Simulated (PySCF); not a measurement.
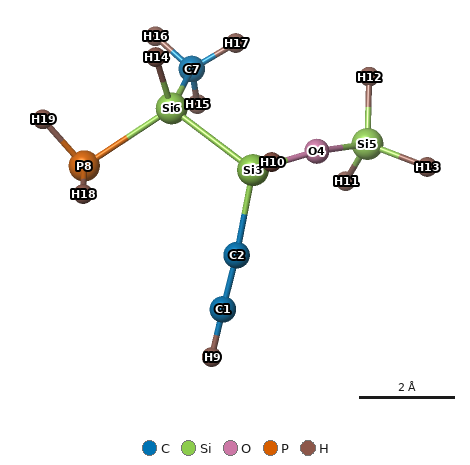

*The structure as given in the input (ball-and-stick view, seen at a tilt; atoms are numbered from 1 in the order of the input).*

## Run report: C₃H₁₁OPSi₃, NMR shielding calculation

System: C₃H₁₁OPSi₃.
Method: GIAO PBE0/pcSseg-1 NMR shielding, non-relativistic, gas phase (PySCF 2.14.0).

The geometry comes from this level: GFN2-xTB. It belongs to a series of runs on one base structure; here: H on Si replaced by ethynyl. Figures and captions count atoms from 1; the log counts them from 0 in places.

## The program's output
```
coarse grid: 17664 points
cycle   1  E = -1405.0145198295  dE =  6.150e-01  |g| = 8.638e-01  |ddm| = 4.052e+00
cycle   2  E = -1404.7965357070  dE =  2.180e-01  |g| = 1.358e+00  |ddm| = 2.053e+00
cycle   3  E = -1405.1548646729  dE = -3.583e-01  |g| = 1.588e-01  |ddm| = 1.487e+00
cycle   4  E = -1405.1598252914  dE = -4.961e-03  |g| = 5.606e-02  |ddm| = 2.062e-01
cycle   5  E = -1405.1604028741  dE = -5.776e-04  |g| = 3.324e-02  |ddm| = 6.988e-02
cycle   6  E = -1405.1606756348  dE = -2.728e-04  |g| = 6.908e-03  |ddm| = 2.589e-02
cycle   7  E = -1405.1606873771  dE = -1.174e-05  |g| = 1.503e-03  |ddm| = 7.456e-03
cycle   8  E = -1405.1606879437  dE = -5.666e-07  |g| = 3.233e-04  |ddm| = 1.681e-03
final grid: 151632 points
cycle   9  E = -1405.2177635691  dE = -2.279e-05  |g| = 8.556e-03  |ddm| = 2.773e-02
cycle  10  E = -1405.2177484001  dE =  1.517e-05  |g| = 1.240e-02  |ddm| = 1.737e-02
cycle  11  E = -1405.2177782364  dE = -2.984e-05  |g| = 1.200e-03  |ddm| = 1.062e-02
cycle  12  E = -1405.2177785312  dE = -2.948e-07  |g| = 2.543e-04  |ddm| = 1.355e-03
cycle  13  E = -1405.2177785413  dE = -1.012e-08  |g| = 1.526e-04  |ddm| = 2.955e-04
cycle  14  E = -1405.2177785468  dE = -5.479e-09  |g| = 4.406e-05  |ddm| = 1.245e-04
cycle  15  E = -1405.2177785473  dE = -4.793e-10  |g| = 9.620e-06  |ddm| = 4.400e-05
```

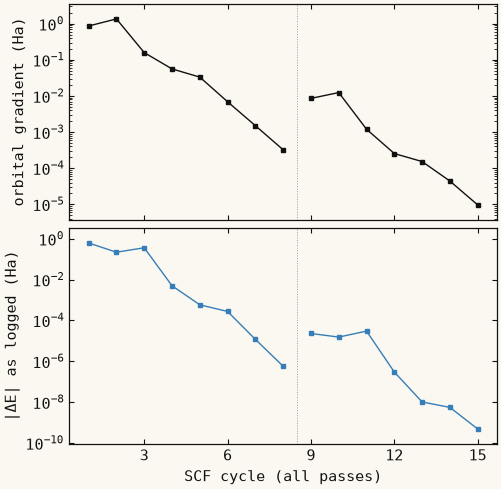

*Convergence of the self-consistent field: orbital gradient and size of the energy change against the SCF cycle. The dotted line marks the change from a coarse to the final integration grid.*

The first 8 cycles use a coarse grid, the final grid takes over at cycle 9, and the field converges after 15 cycles in all.

```
converged SCF energy = -1405.2177785473

GIAO shielding tensors (ppm)
atom      isotropic    diamagn.    paramagn.     s11        s22        s33       span
  0 C       80.865     260.467    -179.602      0.090      5.774    236.731    236.641
  1 C       97.391     263.125    -165.733     -2.207      5.372    289.009    291.216
  2 Si     387.135     879.803    -492.668    329.690    382.623    449.091    119.402
  3 O      326.119     400.618     -74.499    236.743    347.666    393.947    157.204
  4 Si     391.992     879.995    -488.003    351.737    363.776    460.462    108.725
  5 Si     410.049     882.430    -472.381    371.503    405.083    453.561     82.057
  6 C      190.916     255.680     -64.764    185.633    189.693    197.421     11.788
  7 P      621.078     968.051    -346.973    563.970    612.733    686.531    122.561
  8 H       29.472      33.248      -3.776     24.359     25.029     39.028     14.669
  9 H       26.141      27.854      -1.713     22.896     24.401     31.124      8.228
 10 H       26.573      30.665      -4.092     23.298     25.479     30.941      7.643
 11 H       26.604      29.888      -3.283     22.796     25.650     31.366      8.570
 12 H       26.592      28.031      -1.438     22.824     24.664     32.289      9.465
 13 H       27.056      30.758      -3.701     23.477     25.177     32.515      9.038
 14 H       31.335      33.787      -2.452     27.782     28.818     37.406      9.625
 15 H       31.162      30.275       0.887     26.164     28.632     38.691     12.527
 16 H       31.208      33.153      -1.945     25.869     28.826     38.929     13.060
 17 H       30.719      30.720      -0.002     24.890     28.554     38.712     13.823
 18 H       30.506      30.010       0.496     24.807     27.357     39.354     14.547
```

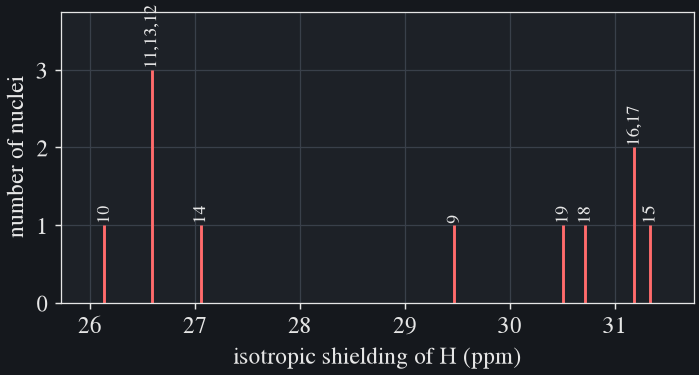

*Isotropic shieldings of the hydrogen nuclei in this fixed geometry, labelled by atom number; shielding grows to the right, so chemical shift grows to the left.*

The least shielded is H10 (26.1 ppm), the most shielded H15 (31.3 ppm).

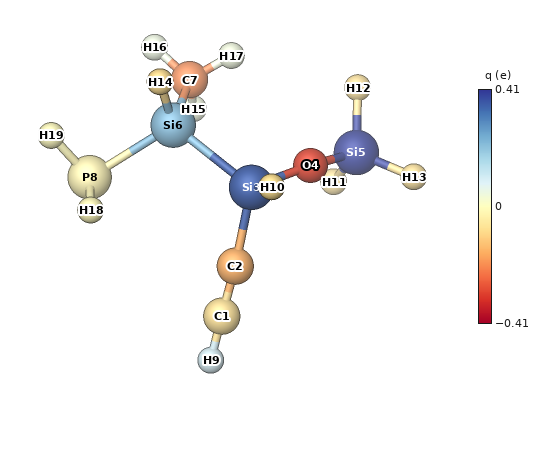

*Hirshfeld charges, as the colour of each atom (ball-and-stick view, seen at a tilt; atoms are numbered from 1 in the order of the input).*

By element: C −0.21 to −0.08, Si +0.22 to +0.39, O −0.30, P −0.03 and H −0.09 to +0.10 e.

The run was set up as follows.

## Input
```
{"job": {"kind": "nmr", "xc": "PBE0", "basis": "pcSseg-1"}, "charge": 0, "multiplicity": 1}
C      0.299069     3.122798    -1.449134
C      0.446317     1.929672    -1.404750
Si     0.569087     0.081185    -1.281341
O      1.862385    -0.309654    -0.375118
Si     2.909048    -0.349762     0.857526
Si    -1.308519    -0.814810    -0.243079
C     -0.988900    -1.348500     1.561951
P     -2.998877     0.680716    -0.123382
H      0.188022     4.168607    -1.496505
H      0.942613    -0.413875    -2.612552
H      2.545913     0.700656     1.805919
H      2.768080    -1.681530     1.446676
H      4.229211    -0.135654     0.272971
H     -1.776940    -2.023388    -0.966870
H     -0.780814    -0.481363     2.184352
H     -1.842458    -1.865301     1.993675
H     -0.130991    -2.011415     1.623715
H     -2.947291     1.014249    -1.465341
H     -3.994762    -0.253379    -0.336174
```

The first line tells a small driver script what to run in PySCF; the rest is the geometry in Å.

Command:
```bash
OMP_NUM_THREADS=1 python <driver script> task.json out
```

## Results in brief

| quantity | value |
| --- | --- |
| outcome | converged |
| total energy | −1405.217779 hartree |
| HOMO | −7.30 eV |
| LUMO | −0.95 eV |
| dipole moment | 0.36 D |
| isotropic shielding, C | 80.9 to 190.9 ppm |
| isotropic shielding, Si | 387.1 to 410.0 ppm |
| isotropic shielding, O | 326.1 ppm |
| isotropic shielding, P | 621.1 ppm |
| isotropic shielding, H | 26.1 to 31.3 ppm |
| hardware | 1 CPU thread, shared host |
| wall time | 48 s |
| peak memory | 0.93 GiB |

Hardware: one thread of Arm Neoverse V2. The machine was shared with other jobs.
